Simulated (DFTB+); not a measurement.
**Run report: ZnPNH4, energy and gradient calculation**

System: ZnPNH4, SMILES P[NH][ZnH].
Method: GFN1-xTB, R-SCC, dispersion built in (DFTB+ 25.1).

The geometry comes from this level: GFN2-xTB.

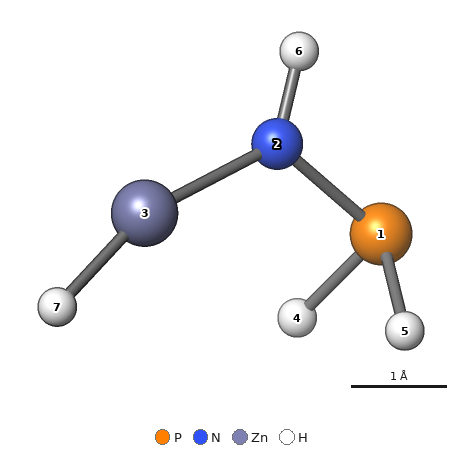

**Figure 1.** The structure (ball-and-stick view, seen at a tilt; atoms are numbered from 1 in the order of the input). Sticks mark near contacts. Bond lengths as drawn: H–N 1.01 Å, H–P 1.42 Å, H–Zn 1.48 Å, N–P 1.68 Å and N–Zn 1.84 Å.

## Key numbers

```csv
quantity,value
outcome,converged
Mermin free energy,−8.763335 hartree
basis functions,25
largest force,0.934 eV/Å
HOMO,−9.95 eV
LUMO,−5.90 eV
dipole moment,1.56 D
hardware,"1 thread of Intel Xeon @ 2.90GHz (Ice Lake), 192 GiB of memory available, shared host"
peak memory,0.071 GiB
```

Settings chosen away from the usual ones: electronic_temperature. These settings are looser than, or depart from, a standard set-up, so the numbers are not reference values for this system.

## Input (dftb_in.hsd)
```
Geometry = GenFormat {
  7 C
  P N Zn H
     1  1     -1.359470      0.575640     -0.211380
     2  2     -0.202220      0.027930      0.872510
     3  3      1.436880     -0.601390      0.321330
     4  4     -1.335090     -0.467170     -1.177130
     5  4     -0.550720      1.363060     -1.072000
     6  4     -0.560080      0.091990      1.812890
     7  4      2.570710     -0.990060     -0.546220
}

Hamiltonian = xTB {
  Method = "GFN1-xTB"
  Filling = Fermi {
    Temperature [K] = 6000
  }
}

Analysis {
  PrintForces = Yes
}

Options {
  WriteResultsTag = Yes
}

InputVersion = 25.1
```

Launched with:
```bash
dftb+ > output.log
```

## What the program printed
```
|  DFTB+ development version (commit: a23bfb2)

Reading input file 'dftb_in.hsd'
Parser version: 14

--------------------------------------------------------------------------------

Processed input in HSD format written to 'dftb_pin.hsd'

Starting initialization...
--------------------------------------------------------------------------------
OpenMP threads:              1
Chosen random seed:          1762750888
Current stacksize:           unlimited
Mode:                        Static calculation
Self consistent charges:     Yes
SCC-tolerance:                 0.100000E-04
Max. scc iterations:                    100
Shell resolved Hubbard:      Yes
Spin polarisation:           No
Nr. of up electrons:             8.000000
Nr. of down electrons:           8.000000
Periodic boundaries:         No
Electronic solver:           Relatively robust
Mixer:                       Broyden mixer
Mixing parameter:                  0.200000
Nr. of chrg. vec. in memory:            100
Max. SCC-cycles:                        100
tblite library version:      0.3.0
-> parametrization:          GFN1-xTB
-> repulsion:                Yes
-> dispersion:               Yes
-> halogen bonding:          Yes
-> electrostatics:           Yes
   -> isotropic:             Yes
   -> anisotropic:           No
   -> third-order:           Yes
Electronic temperature:              0.190009E-01 H      0.517041E+00 eV
Initial charges:             Set automatically (system chrg:   0.000E+00)
Included shells:             P:  s, p, d
                             N:  s, p
                            Zn:  s, p
                             H:  s, s2
Extra options:
                             Mulliken analysis
                             Force calculation
Force type                   original

--------------------------------------------------------------------------------

***  Geometry step: 0

 iSCC Total electronic   Diff electronic      SCC error
    1   -0.87090120E+01    0.00000000E+00    0.15979300E+01
    2   -0.87786822E+01   -0.87090120E+01    0.10130158E+01
    3   -0.87828031E+01   -0.69670234E-01    0.42068904E+00
    4   -0.88074554E+01   -0.41208725E-02    0.23445684E+00
    5   -0.88075598E+01   -0.24652280E-01    0.68423022E-01
    6   -0.88099082E+01   -0.10439970E-03    0.23353961E-01
    7   -0.88099106E+01   -0.23484383E-02    0.20558079E-01
    8   -0.88098705E+01   -0.24396799E-05    0.14544711E-01
    9   -0.88097214E+01    0.40101352E-04    0.15068355E-02
   10   -0.88096966E+01    0.14914410E-03    0.36422587E-03
   11   -0.88096971E+01    0.24829583E-04    0.13918097E-03
   12   -0.88096987E+01   -0.48197493E-06    0.35445191E-04
   13   -0.88096995E+01   -0.16359279E-05    0.92856019E-05

Total Energy:                       -8.7528938318 H         -238.1784 eV
Extrapolated to 0K:                 -8.7581143835 H         -238.3204 eV
Total Mermin free energy:           -8.7633349351 H         -238.4625 eV
Force related energy:               -8.7633349351 H         -238.4625 eV

--------------------------------------------------------------------------------
--------------------------------------------------------------------------------
SCC                                    +       0.01 ( 75.8%)       0.02 ( 88.5%)
--------------------------------------------------------------------------------
Missing                                +       0.00 ( 24.2%)       0.00 ( 11.5%)
Total                                  =       0.01 (100.0%)       0.03 (100.0%)
--------------------------------------------------------------------------------
```

## File detailed.out
```
Fermi distribution function

Calculation with static geometry

********************************************************************************
 iSCC Total electronic   Diff electronic      SCC error
   13   -0.88096995E+01   -0.16359279E-05    0.92856019E-05
********************************************************************************

 Total charge:    -0.00000000

 Atomic gross charges (e)
 Atom           Charge
    1       0.07237251
    2      -0.51820753
    3       0.43090053
    4      -0.02455731
    5      -0.02314371
    6       0.18578594
    7      -0.12315042

Nr. of electrons (up):     16.00000000
Atom populations (up)
 Atom       Population
    1       4.92762749
    2       5.51820753
    3       1.56909947
    4       1.02455731
    5       1.02314371
    6       0.81421406
    7       1.12315042

l-shell populations (up)
 Atom Sh.   l       Population
    1   1   0       1.75033720
    1   2   1       2.86006610
    1   3   2       0.31722419
    2   1   0       1.48543319
    2   2   1       4.03277434
    3   1   0       1.03544584
    3   2   1       0.53365363
    4   1   0       1.01118556
    4   2   0       0.01337176
    5   1   0       1.00972255
    5   2   0       0.01342116
    6   1   0       0.78029379
    6   2   0       0.03392027
    7   1   0       1.12075301
    7   2   0       0.00239741

Orbital populations (up)
 Atom Sh.   l   m       Population  Label
    1   1   0   0       1.75033720  s
    1   2   1  -1       0.91006110  p_y
    1   2   1   0       0.86709932  p_z
    1   2   1   1       1.08290568  p_x
    1   3   2  -2       0.04694504  d_xy
    1   3   2  -1       0.05116810  d_yz
    1   3   2   0       0.13172962  d_z2
    1   3   2   1       0.04489727  d_xz
    1   3   2   2       0.04248416  d_x2-y2
    2   1   0   0       1.48543319  s
    2   2   1  -1       1.60832680  p_y
    2   2   1   0       1.13905056  p_z
    2   2   1   1       1.28539698  p_x
    3   1   0   0       1.03544584  s
    3   2   1  -1       0.11951201  p_y
    3   2   1   0       0.18666804  p_z
    3   2   1   1       0.22747358  p_x
    4   1   0   0       1.01118556  s
    4   2   0   0       0.01337176  s2
    5   1   0   0       1.00972255  s
    5   2   0   0       0.01342116  s2
    6   1   0   0       0.78029379  s
    6   2   0   0       0.03392027  s2
    7   1   0   0       1.12075301  s
    7   2   0   0       0.00239741  s2

Fermi level:                        -0.2877314650 H           -7.8296 eV
Band energy:                        -8.0134397510 H         -218.0568 eV
TS:                                  0.0104411033 H            0.2841 eV
Band free energy (E-TS):            -8.0238808543 H         -218.3409 eV
Extrapolated E(0K):                 -8.0186603027 H         -218.1988 eV
Input / Output electrons (q):     16.0000000000     16.0000000000

Energy H0:                          -8.8385447445 H         -240.5090 eV
Energy SCC:                          0.0288452760 H            0.7849 eV
Total Electronic energy:            -8.8096994685 H         -239.7241 eV
Repulsive energy:                    0.0588575143 H            1.6016 eV
Halogen correction energy:           0.0000000000 H            0.0000 eV
Total energy:                       -8.7528938318 H         -238.1784 eV
Extrapolated to 0:                  -8.7581143835 H         -238.3204 eV
Total Mermin free energy:           -8.7633349351 H         -238.4625 eV
Force related energy:               -8.7633349351 H         -238.4625 eV

Non-constrained calculation

SCC converged

Total Forces
    1     -0.015676865101      0.006650112596     -0.006344324409
    2     -0.003638647701      0.000579156924      0.012094130922
    3      0.006526406007     -0.003090111294      0.004118859931
    4      0.000623523321     -0.003766575188     -0.000835061732
    5      0.003455165712      0.002476498785     -0.000821658221
    6      0.000232489930     -0.000080630754     -0.000330409586
    7      0.008477927832     -0.002768451068     -0.007881536904

Maximal derivative component:        0.156769E-01 au

Dipole moment:    0.25426787   -0.16611137    0.53551261 au
Dipole moment:    0.64628452   -0.42221301    1.36113740 Debye
```

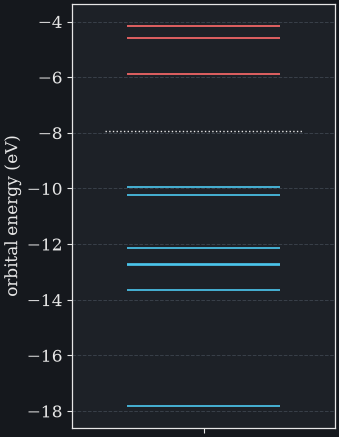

**Figure 2.** Orbital energies near the frontier; the dotted line parts filled from empty levels, and levels within 0.02 eV of each other stand side by side. Highest filled −9.95 eV, lowest empty −5.90 eV, 4.05 eV apart.

Run time: the DFTB+ run behind this (7 atoms in its input) needed 0.06 s of wall time on one thread of Intel Xeon Platinum 8375C (Ice Lake). The machine was shared with other jobs, which can slow a run.
